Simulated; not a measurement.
# Calibrating r2SCAN-D4/def2-TZVPP on P-containing molecules

The atomisation energy (no zero-point term) in kJ/mol of 6 P-containing molecules: x at r2SCAN-D4/def2-TZVPP, y at CCSD(T)/CBS estimate. Shapes, held fixed at every level: PBE0-D4/def2-TZVP. Flexible molecules stand in one conformer, not always the lowest. Programs: an electronic-structure code.

```
                              molecule  x (kJ/mol)  y (kJ/mol)
                             PH(SiH3)2        2819        2826
          P4O6 (phosphorus(iii) oxide)        4448        4449
                        AlH(CH3)2(PH3)        4519        4515
 P(CH3)3S (trimethylphosphine sulfide)        5153        5129
               C4H11P (SMILES CCP(C)C)        6000           ?
C10H23P (SMILES CCP(C(C)(C)C)C(C)(C)C)       13383       13359
```

Question: Fit y = c + s·x to the known rows and predict y for C4H11P.

Answer: 
1. Means of the 5 rows: x = 6064.40, y = 6055.6.
2. Σ(Δx)² = 69926187, Σ(Δx·Δy) = 69754262, so the slope is 69754262/69926187 = 0.99754.
3. Intercept: 6055.6 − (0.99754) × 6064.40 = 6.1. The largest residual of the fit is 17.
4. C4H11P: 6.1 + 0.99754 × 6000 = 5991 kJ/mol.

CCSD(T)/CBS estimate gives 5989 kJ/mol, so the prediction is off by +2 kJ/mol, within the largest residual. Uncorrected, r2SCAN-D4/def2-TZVPP misses C4H11P by +11 kJ/mol, and the other rows by 12 on average. The line removes about 80 % of this miss, partly by chance. C10H23P lies far out in x and weighs most in the slope. Left out in turn, the other rows are missed by 25 kJ/mol on average, worse than no correction. The CBS estimate extrapolates MP2 from def2-TZVPP and def2-QZVPP and adds CCSD(T) − MP2 in the triple-zeta set, cores frozen.

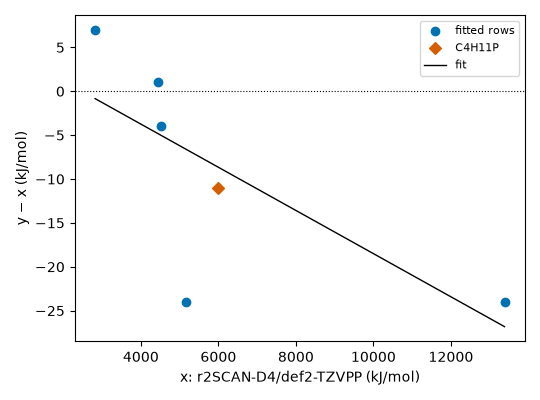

The correction y − x against x, with the fitted line and the withheld molecule.

Time and hardware: 18 timed runs behind this (inputs of 10 to 34 atoms) needed 3.3 s to 17 min of wall time each (median 19 s), on 2 to 11 threads of various AMD EPYC and Arm Neoverse processors (where recorded), plus one NVIDIA H100 GPU for 6 of the runs. Some hosts and some GPUs were shared with other jobs. The program was a development build.
